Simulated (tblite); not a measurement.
# Run report: C$_{5}$H$_{8}$BBrS, geometry relaxation (part 1 of 4)

System: C$_{5}$H$_{8}$BBrS.
Method: GFN2-xTB geometry optimisation, gas phase (tblite 0.8.0).

It belongs to a series of runs on one base structure; here: H on C replaced by SCH3.

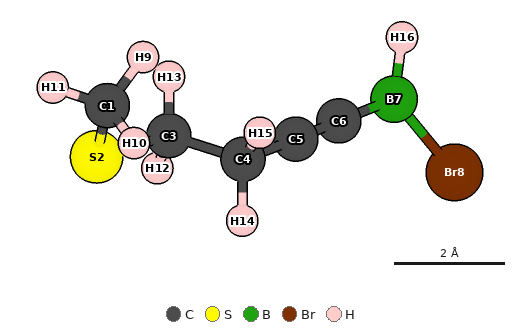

The structure as given in the input (ball-and-stick view, seen at a tilt; atoms are numbered from 1 in the order of the input).

## Input
```
{"job": {"kind": "relax", "xc": "GFN2-xTB", "basis": "xTB"}, "charge": 0, "multiplicity": 1}
C     -3.321900     0.451100     0.412200
S     -2.401700    -0.736100    -0.590300
C     -0.618700    -0.364700    -0.595000
C      0.006000    -0.522400     0.762400
C      1.421100    -0.193200     0.632300
C      2.583200     0.105600     0.509500
B      4.062100     0.462600     0.372100
Br     5.528800    -0.851100     0.722200
H     -2.686800     1.371500     0.514700
H     -3.509600    -0.031700     1.411900
H     -4.275600     0.692200    -0.097800
H     -0.136400    -1.122900    -1.248900
H     -0.467900     0.656100    -0.954000
H     -0.130600    -1.595300     1.101000
H     -0.431800     0.144600     1.529100
H      4.372200     1.542500     0.042000
```

The first line tells a small driver script what to run in tblite; the rest is the geometry in Å.

Hardware: 1 CPU thread, shared host.

Launched with:
```bash
OMP_NUM_THREADS=1 python <driver script> task.json out
```

## Log
```
step      E/eV     max force
  0    -634.07236    1.726
  1    -634.21270    2.745
  2    -634.29604    1.815
  3    -634.37315    0.741
  4    -634.40211    0.376
  5    -634.41523    0.249
  6    -634.42220    0.193
  7    -634.43060    0.261
  8    -634.43603    0.219
  9    -634.44032    0.159
 10    -634.44373    0.152
 11    -634.44777    0.205
 12    -634.45264    0.203
 13    -634.45812    0.182
 14    -634.46344    0.155
 15    -634.46816    0.202
 16    -634.47228    0.221
 17    -634.47575    0.137
 18    -634.47858    0.123
 19    -634.48090    0.110
 20    -634.48261    0.125
 21    -634.48371    0.084
 22    -634.48446    0.084
 23    -634.48509    0.066
 24    -634.48564    0.065
 25    -634.48604    0.042
 26    -634.48636    0.045
 27    -634.48672    0.049
 28    -634.48715    0.065
 29    -634.48757    0.058
 30    -634.48794    0.047
 31    -634.48837    0.062
 32    -634.48902    0.089
 33    -634.48997    0.110
 34    -634.49102    0.089
 35    -634.49187    0.070
 36    -634.49263    0.085
 37    -634.49365    0.133
 38    -634.49520    0.162
 39    -634.49692    0.139
 40    -634.49825    0.082
 41    -634.49920    0.070
 42    -634.49988    0.095
 43    -634.50076    0.113
 44    -634.50166    0.068
 45    -634.50260    0.068
 46    -634.50307    0.069
 47    -634.50415    0.068
 48    -634.50479    0.055
 49    -634.50520    0.051
 50    -634.50552    0.053
 51    -634.50598    0.095
 52    -634.50669    0.113
 53    -634.50791    0.088
 54    -634.50905    0.071
 55    -634.50976    0.068
 56    -634.51076    0.071
 57    -634.51161    0.062
 58    -634.51226    0.066
 59    -634.51277    0.060
 60    -634.51323    0.051
 61    -634.51379    0.048
 62    -634.51415    0.037
 63    -634.51461    0.036
 64    -634.51488    0.039
 65    -634.51514    0.039
 66    -634.51545    0.036
 67    -634.51581    0.032
 68    -634.51606    0.034
 69    -634.51622    0.038
 70    -634.51634    0.036
 71    -634.51650    0.031
 72    -634.51673    0.042
 73    -634.51699    0.037
 74    -634.51714    0.034
 75    -634.51723    0.030
 76    -634.51733    0.031
 77    -634.51743    0.027
 78    -634.51751    0.020
 79    -634.51756    0.016
 80    -634.51761    0.018
 81    -634.51770    0.019
 82    -634.51784    0.029
 83    -634.51798    0.032
 84    -634.51811    0.030
 85    -634.51822    0.027
 86    -634.51835    0.028
 87    -634.51851    0.031
 88    -634.51866    0.031
 89    -634.51879    0.030
 90    -634.51891    0.032
 91    -634.51909    0.037
 92    -634.51935    0.041
 93    -634.51956    0.033
 94    -634.51970    0.030
 95    -634.51980    0.027
 96    -634.51992    0.024
 97    -634.52009    0.027
 98    -634.52024    0.018
 99    -634.52031    0.014
100    -634.52035    0.014
101    -634.52037    0.018
102    -634.52039    0.013
103    -634.52042    0.011
104    -634.52044    0.021
105    -634.52047    0.025
106    -634.52049    0.012
107    -634.52052    0.016
108    -634.52055    0.014
109    -634.52060    0.017
110    -634.52070    0.029
111    -634.52086    0.043
112    -634.52106    0.044
113    -634.52126    0.038
114    -634.52149    0.042
115    -634.52175    0.053
116    -634.52186    0.063
117    -634.52214    0.036
118    -634.52225    0.018
119    -634.52235    0.017
120    -634.52239    0.018
121    -634.52245    0.019
122    -634.52249    0.017
123    -634.52252    0.022
124    -634.52254    0.018
125    -634.52257    0.017
126    -634.52260    0.014
127    -634.52265    0.025
128    -634.52273    0.040
129    -634.52288    0.055
130    -634.52310    0.057
131    -634.52336    0.040
132    -634.52364    0.036
133    -634.52313    0.124
134    -634.52395    0.045
135    -634.52407    0.026
136    -634.52418    0.018
137    -634.52426    0.025
138    -634.52430    0.017
139    -634.52434    0.011
140    -634.52438    0.013
141    -634.52439    0.012
142    -634.52442    0.012
143    -634.52446    0.016
144    -634.52453    0.026
145    -634.52464    0.038
146    -634.52482    0.045
147    -634.52508    0.052
148    -634.52541    0.050
149    -634.52578    0.048
150    -634.52618    0.057
151    -634.52658    0.068
152    -634.52654    0.129
153    -634.52705    0.031
154    -634.52716    0.026
155    -634.52726    0.039
156    -634.52730    0.023
157    -634.52739    0.023
158    -634.52753    0.022
159    -634.52765    0.023
160    -634.52774    0.021
161    -634.52783    0.024
162    -634.52789    0.021
163    -634.52796    0.026
164    -634.52803    0.020
165    -634.52810    0.026
166    -634.52818    0.018
167    -634.52828    0.025
168    -634.52836    0.019
169    -634.52838    0.034
170    -634.52844    0.015
171    -634.52847    0.013
172    -634.52851    0.009
```

## Trajectory as extended XYZ (Å, eV, eV/Å), 50 of the 173 frames kept, from step=0 to step=172
```
16
Properties=species:S:1:pos:R:3:forces:R:3 step=0 energy=-634.07236
C    -3.3219    0.4511    0.4122    0.4320   0.7340   0.9420
S    -2.4017   -0.7361   -0.5903   -0.3340  -0.9780  -0.8540
C    -0.6187   -0.3647   -0.5950   -0.0370   0.1750  -0.1400
C     0.0060   -0.5224    0.7624    0.5790  -0.6910   1.0600
C     1.4211   -0.1932    0.6323   -0.6810  -0.3410   0.3550
C     2.5832    0.1056    0.5095    1.5580   0.1040  -0.0800
B     4.0621    0.4626    0.3721   -0.0300  -0.9380   0.2390
Br    5.5288   -0.8511    0.7222   -1.3470   1.0460  -0.2660
H    -2.6868    1.3715    0.5147   -0.7590  -0.7660   0.0360
H    -3.5096   -0.0317    1.4119    0.0960   0.7030  -0.9260
H    -4.2756    0.6922   -0.0978    0.7140  -0.2300   0.3290
H    -0.1364   -1.1229   -1.2489   -0.6210   0.6300   0.0200
H    -0.4679    0.6561   -0.9540    0.0090  -0.1310  -0.2530
H    -0.1306   -1.5953    1.1010    0.2450   1.0370  -0.1810
H    -0.4318    0.1446    1.5291    0.0520  -0.2320  -0.3230
H     4.3722    1.5425    0.0420    0.1210  -0.1210   0.0410
16
Properties=species:S:1:pos:R:3:forces:R:3 step=4 energy=-634.40211
C    -3.2996    0.4543    0.4206    0.3290  -0.1580  -0.0900
S    -2.4187   -0.7751   -0.6270    0.0700   0.0050  -0.0140
C    -0.6279   -0.3587   -0.5802   -0.1070   0.0570  -0.0700
C     0.0339   -0.5269    0.7830   -0.0970  -0.0640   0.0420
C     1.4398   -0.2037    0.6544    0.3620   0.0010   0.0980
C     2.6111    0.0883    0.5138   -0.1910  -0.2300   0.1000
B     4.0678    0.4332    0.3776   -0.1800   0.1680  -0.0610
Br    5.4466   -0.7931    0.7078   -0.1950  -0.0090   0.0120
H    -2.7080    1.3566    0.5212    0.0600  -0.0180  -0.0060
H    -3.5056    0.0005    1.3849    0.0720   0.0640   0.0540
H    -4.2345    0.6804   -0.0787    0.0040  -0.0230  -0.0740
H    -0.1727   -1.0879   -1.2573   -0.2150   0.1670  -0.1190
H    -0.4704    0.6497   -0.9688   -0.1300  -0.0440  -0.0160
H    -0.1151   -1.5648    1.1045    0.1710   0.1040   0.0930
H    -0.4306    0.1351    1.5190    0.0470   0.0360   0.0380
H     4.3763    1.5211    0.0488    0.0000  -0.0570   0.0140
16
Properties=species:S:1:pos:R:3:forces:R:3 step=7 energy=-634.43060
C    -3.2743    0.4408    0.4110   -0.0920   0.0870   0.0740
S    -2.4137   -0.7828   -0.6347   -0.0030  -0.0470   0.0320
C    -0.6387   -0.3537   -0.5785    0.0550  -0.0030   0.0100
C     0.0354   -0.5251    0.7842   -0.0270   0.0160   0.0120
C     1.4464   -0.2136    0.6717   -0.2580  -0.0390  -0.0030
C     2.6138    0.0670    0.5233    0.0120   0.0460   0.0170
B     4.0511    0.4441    0.3728    0.0340  -0.0510   0.0260
Br    5.4142   -0.7888    0.7080    0.0130  -0.1240   0.0370
H    -2.6994    1.3538    0.5198    0.1360  -0.0550  -0.0840
H    -3.4938    0.0113    1.3864    0.1320  -0.0210  -0.0180
H    -4.2180    0.6730   -0.0811    0.1160  -0.0580  -0.0370
H    -0.2005   -1.0665   -1.2758   -0.0080  -0.0040  -0.1150
H    -0.4867    0.6493   -0.9730   -0.1090   0.1140   0.0390
H    -0.0950   -1.5563    1.1180    0.0130  -0.0580   0.0620
H    -0.4249    0.1383    1.5223    0.0320   0.0320   0.0110
H     4.3763    1.5180    0.0492   -0.0450   0.1640  -0.0610
16
Properties=species:S:1:pos:R:3:forces:R:3 step=11 energy=-634.44777
C    -3.2605    0.4417    0.4131    0.1350  -0.0500  -0.0340
S    -2.4120   -0.7955   -0.6287   -0.0020  -0.0730   0.0210
C    -0.6408   -0.3503   -0.5811   -0.0860  -0.0100  -0.0130
C     0.0267   -0.5277    0.7868    0.0270  -0.0360  -0.0130
C     1.4336   -0.2174    0.6758    0.1800   0.0740  -0.0650
C     2.6038    0.0636    0.5337   -0.0390   0.0890  -0.0080
B     4.0442    0.4472    0.3739   -0.0400   0.0230   0.0130
Br    5.3943   -0.8084    0.7147   -0.0510   0.0350  -0.0080
H    -2.6641    1.3431    0.5006    0.0480  -0.0210  -0.0560
H    -3.4608    0.0125    1.3905    0.0370   0.0310   0.0210
H    -4.1950    0.6611   -0.0923   -0.0250   0.0390   0.0370
H    -0.2159   -1.0494   -1.3056    0.0710   0.0890   0.0600
H    -0.5195    0.6670   -0.9620   -0.0340  -0.0430   0.1030
H    -0.0852   -1.5595    1.1367   -0.1050   0.0510  -0.0480
H    -0.4187    0.1466    1.5262   -0.0490  -0.0360  -0.0470
H     4.3623    1.5342    0.0412   -0.0680  -0.1610   0.0360
16
Properties=species:S:1:pos:R:3:forces:R:3 step=14 energy=-634.46344
C    -3.2303    0.4359    0.4096    0.0580  -0.0430  -0.0180
S    -2.4151   -0.8280   -0.6172    0.1110  -0.0890  -0.0270
C    -0.6538   -0.3504   -0.5806   -0.0240  -0.0100   0.0120
C     0.0247   -0.5314    0.7837   -0.0410   0.0050  -0.0150
C     1.4304   -0.2103    0.6659   -0.0610  -0.0400   0.0310
C     2.5970    0.0871    0.5403   -0.1150  -0.0460  -0.0020
B     4.0374    0.4458    0.3812   -0.1280   0.0440  -0.0110
Br    5.3632   -0.8218    0.7201    0.0800  -0.0380   0.0170
H    -2.6123    1.3281    0.4661   -0.0500  -0.0750  -0.0320
H    -3.4154    0.0194    1.3979    0.0030   0.1230  -0.0370
H    -4.1691    0.6551   -0.0932    0.0240   0.0610   0.1400
H    -0.2121   -1.0162   -1.3260    0.0680   0.0790   0.0870
H    -0.5622    0.6822   -0.9277   -0.0330  -0.0690   0.0390
H    -0.1005   -1.5592    1.1465    0.0040   0.0940  -0.1190
H    -0.4226    0.1475    1.5194   -0.0210  -0.0370  -0.0460
H     4.3331    1.5252    0.0377    0.1240   0.0410  -0.0190
16
Properties=species:S:1:pos:R:3:forces:R:3 step=18 energy=-634.47858
C    -3.1936    0.4196    0.3999   -0.0300   0.0070   0.0130
S    -2.4051   -0.8757   -0.6087   -0.0680  -0.0010   0.0250
C    -0.6668   -0.3508   -0.5782    0.0240   0.0300  -0.0440
C     0.0117   -0.5308    0.7778   -0.0400   0.0020   0.0470
C     1.4125   -0.2120    0.6642    0.0030   0.0060   0.0430
C     2.5746    0.1006    0.5450    0.0430  -0.0330  -0.0230
B     4.0162    0.4495    0.3859    0.0510   0.0000  -0.0250
Br    5.3410   -0.8346    0.7271   -0.0610   0.0790  -0.0070
H    -2.5668    1.3036    0.4253    0.0500   0.0030  -0.0450
H    -3.3701    0.0469    1.4035    0.0300  -0.0080   0.0580
H    -4.1415    0.6602   -0.0692   -0.0360  -0.0100  -0.0100
H    -0.1909   -0.9734   -1.3331    0.0780  -0.0360  -0.0270
H    -0.6107    0.6903   -0.8917   -0.0320   0.0700  -0.0770
H    -0.1150   -1.5531    1.1348   -0.0100  -0.1210  -0.0180
H    -0.4345    0.1457    1.5096   -0.0810   0.0400   0.0750
H     4.3314    1.5230    0.0313    0.0780  -0.0280   0.0150
16
Properties=species:S:1:pos:R:3:forces:R:3 step=21 energy=-634.48371
C    -3.1885    0.4165    0.3998    0.0100   0.0270   0.0300
S    -2.4069   -0.8881   -0.6043    0.0160   0.0460   0.0060
C    -0.6667   -0.3478   -0.5822   -0.0180   0.0050   0.0060
C     0.0023   -0.5305    0.7816    0.0350  -0.0130   0.0060
C     1.4064   -0.2123    0.6704    0.0570   0.0440   0.0330
C     2.5694    0.0983    0.5425   -0.0070   0.0030  -0.0200
B     4.0137    0.4513    0.3834   -0.0370   0.0170  -0.0220
Br    5.3337   -0.8298    0.7288    0.0030  -0.0030   0.0130
H    -2.5528    1.2957    0.4091    0.0110  -0.0070  -0.0310
H    -3.3562    0.0559    1.4105    0.0360  -0.0080   0.0160
H    -4.1399    0.6621   -0.0602   -0.0180  -0.0340  -0.0190
H    -0.1735   -0.9662   -1.3336   -0.0220   0.0290   0.0230
H    -0.6259    0.6977   -0.8928   -0.0070  -0.0330  -0.0480
H    -0.1201   -1.5626    1.1247   -0.0260   0.0420  -0.0130
H    -0.4483    0.1472    1.5149   -0.0300  -0.0780   0.0020
H     4.3459    1.5216    0.0309   -0.0020  -0.0350   0.0180
16
Properties=species:S:1:pos:R:3:forces:R:3 step=25 energy=-634.48604
C    -3.1835    0.4176    0.4026    0.0130  -0.0140  -0.0180
S    -2.4056   -0.8893   -0.6009    0.0020  -0.0130  -0.0070
C    -0.6683   -0.3449   -0.5815    0.0100   0.0070  -0.0010
C     0.0018   -0.5299    0.7823   -0.0230   0.0140  -0.0080
C     1.4051   -0.2066    0.6795   -0.0370   0.0040  -0.0040
C     2.5671    0.1002    0.5381   -0.0020   0.0230  -0.0030
B     4.0095    0.4521    0.3797    0.0330  -0.0200   0.0080
Br    5.3281   -0.8294    0.7326    0.0040  -0.0190   0.0130
H    -2.5419    1.2919    0.3946   -0.0260   0.0330   0.0010
H    -3.3399    0.0607    1.4168    0.0220   0.0200  -0.0020
H    -4.1382    0.6556   -0.0570    0.0130  -0.0200   0.0300
H    -0.1700   -0.9571   -1.3324   -0.0170  -0.0250  -0.0100
H    -0.6365    0.6975   -0.8999    0.0200   0.0160  -0.0020
H    -0.1263   -1.5621    1.1185    0.0180  -0.0210  -0.0110
H    -0.4602    0.1344    1.5185   -0.0150  -0.0070   0.0250
H     4.3511    1.5183    0.0322   -0.0130   0.0240  -0.0100
16
Properties=species:S:1:pos:R:3:forces:R:3 step=28 energy=-634.48715
C    -3.1783    0.4170    0.4023    0.0190   0.0070   0.0070
S    -2.4035   -0.8906   -0.6005   -0.0080  -0.0060  -0.0100
C    -0.6680   -0.3424   -0.5819   -0.0170  -0.0050  -0.0320
C    -0.0019   -0.5284    0.7820    0.0130  -0.0200   0.0250
C     1.4012   -0.2014    0.6832    0.0530   0.0260  -0.0270
C     2.5635    0.1049    0.5354    0.0000  -0.0050   0.0170
B     4.0109    0.4500    0.3788   -0.0360   0.0280   0.0050
Br    5.3274   -0.8336    0.7373   -0.0300   0.0110   0.0020
H    -2.5421    1.2956    0.3870   -0.0240   0.0210  -0.0080
H    -3.3273    0.0664    1.4196    0.0250   0.0060   0.0090
H    -4.1365    0.6481   -0.0506   -0.0250  -0.0090   0.0100
H    -0.1718   -0.9568   -1.3325    0.0060  -0.0210  -0.0070
H    -0.6375    0.6989   -0.9046    0.0230   0.0150   0.0140
H    -0.1263   -1.5635    1.1125    0.0250  -0.0170  -0.0190
H    -0.4690    0.1249    1.5244   -0.0120   0.0220   0.0060
H     4.3515    1.5200    0.0313   -0.0130  -0.0510   0.0090
16
Properties=species:S:1:pos:R:3:forces:R:3 step=32 energy=-634.48902
C    -3.1702    0.4184    0.4031   -0.0490   0.0160   0.0070
S    -2.4021   -0.8904   -0.6030   -0.0030   0.0540   0.0060
C    -0.6680   -0.3408   -0.5859    0.0310  -0.0140   0.0370
C    -0.0036   -0.5281    0.7829   -0.0090   0.0040  -0.0540
C     1.3976   -0.1888    0.6837   -0.0840  -0.0250   0.0150
C     2.5605    0.1115    0.5358   -0.0110  -0.0050   0.0210
B     4.0063    0.4503    0.3804    0.0160  -0.0220   0.0190
Br    5.3172   -0.8368    0.7454   -0.0180  -0.0040   0.0050
H    -2.5508    1.3088    0.3723    0.0000  -0.0040  -0.0330
H    -3.2996    0.0769    1.4262    0.0290  -0.0070   0.0080
H    -4.1398    0.6322   -0.0356   -0.0130  -0.0090   0.0210
H    -0.1739   -0.9621   -1.3331    0.0170   0.0170   0.0080
H    -0.6306    0.7016   -0.9087    0.0000  -0.0370   0.0150
H    -0.1173   -1.5696    1.0977    0.0270   0.0030   0.0090
H    -0.4833    0.1125    1.5318    0.0420  -0.0170  -0.0610
H     4.3501    1.5134    0.0306    0.0240   0.0500  -0.0240
```

Cost: the GFN2-xTB geometry optimisation behind this (16 atoms in its input) needed 1.4 s of wall time on one thread of Arm Neoverse V1, with a peak memory of 0.18 GiB. The machine was shared, so the time is rough.
